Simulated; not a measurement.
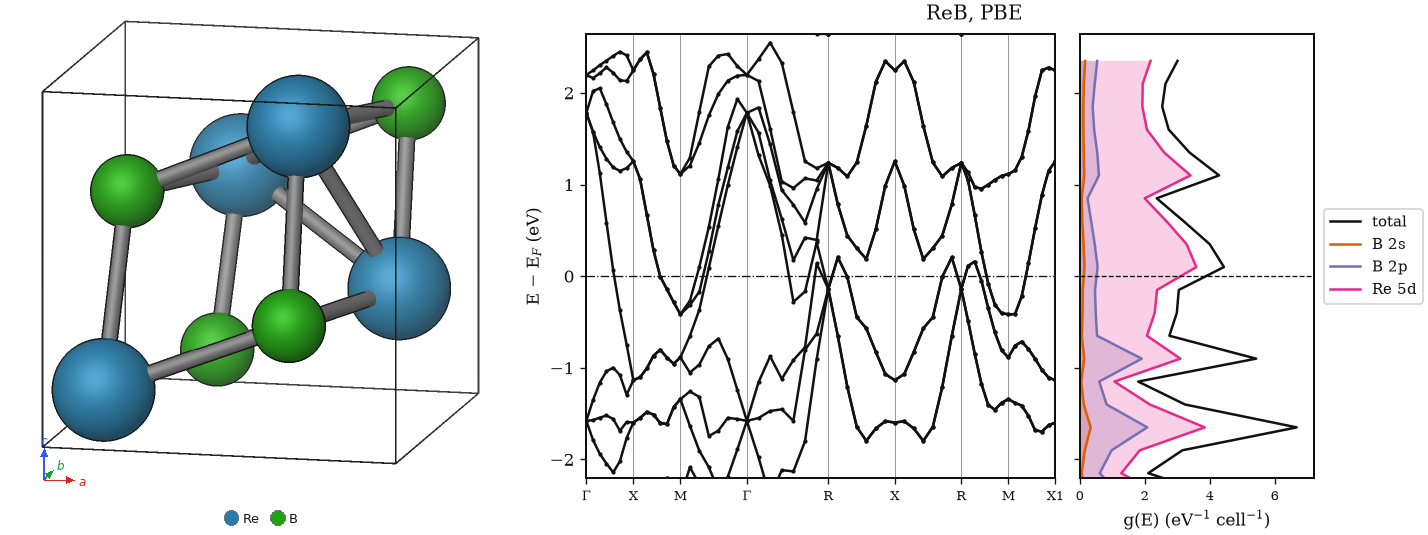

Band structure and density of states, beside the structure. Energies are counted from the Fermi level. The path runs straight from each named point to the next. The partial curves are projected on Löwdin-orthogonalised atomic shells.

System: ReB, space group P2_13, 8 atoms in the cell; a = 4.28 Å, b = 4.28 Å, c = 4.28 Å, α = 90.00°, β = 90.00°, γ = 90.00°.

Computed with an electronic-structure code: DFT with PBE, PAW plane waves, no spin polarisation, 8×8×8 k mesh, 420 eV cutoff.

Q: Does this material conduct, going by its bands?

A: A metal: 4 bands cross the Fermi level along this path.

Q: What carries the states at the Fermi level?

A: By projected weight, the states within 0.3 eV of the Fermi level are Re 5d (80 %) and B 2p (15 %).

The structure was built from a prototype or by substitution, so it need not be a known phase. The atoms aren't at rest in this cell (largest force 1.3 eV/Å), so the relaxed material can differ. The cell is at 41 GPa in this functional. Spin-orbit coupling is left out, which matters for Re.

Timing: the run behind this (8 atoms in its input) took 1.9 min on one thread (processor not recorded). The program was a development build.
